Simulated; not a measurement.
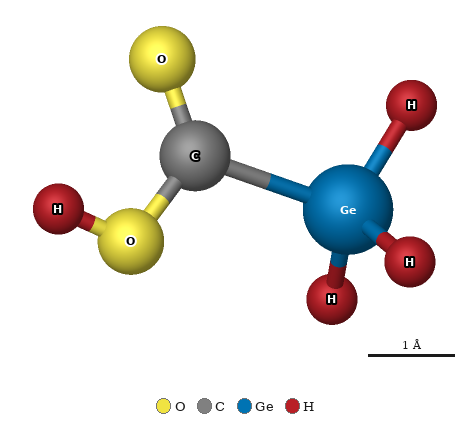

Figure 1. The structure as given in the input (ball-and-stick view, seen at a tilt). Sticks mark near contacts.

Single-point calculation of CH₄GeO₂

CH₄GeO₂, multiplicity 3, set up with UKS revPBE-d3bjatm/def2-TZVPPP.

The geometry comes from this level: PBE0-D4/def2-TZVP.

The input:
```yaml
crystal:
  periodic: [false, false, false]
  atoms:
    - {symbol: O, position_ang: [1.015850, -1.259004, 1.052425]}
    - {symbol: C, position_ang: [0.719242, -0.310078, 0.383549]}
    - {symbol: O, position_ang: [1.598341, 0.651081, 0.049391]}
    - {symbol: Ge, position_ang: [-1.098323, 0.049155, -0.364195]}
    - {symbol: H, position_ang: [2.451514, 0.409299, 0.446519]}
    - {symbol: H, position_ang: [-1.607192, 1.379588, 0.202968]}
    - {symbol: H, position_ang: [-0.994094, 0.137262, -1.891267]}
    - {symbol: H, position_ang: [-1.993338, -1.114504, 0.064710]}
basis:
  gaussian: {orbitals: def2-TZVPPP}
magnetization: {spin_polarized: true, initial_magnetization: 2}
hamiltonian: {xc: {name: revPBE}, dispersion: d3bjatm}
```

Machine: 2 threads of Arm Neoverse V1, 23 GiB of memory available, shared host.

Run as:
```bash
dft run in.yaml --threads 2 --pin off --events-out ev --progress --plain --max-ram 4352MiB
```

What the program printed:
```
Error: [file] can't be read: No such file or directory (os error 2)
```

Outcome:

| quantity | value |
| --- | --- |
| outcome | refused by the program |

A setting was made wrong on purpose: basis. The program refused the input: “[file] can't be read: No such file or directory (os error 2)”

The run behind this (8 atoms in its input) lasted 0.05 s of wall time on 2 threads of Arm Neoverse V1. The machine was shared, and the program was a development build.
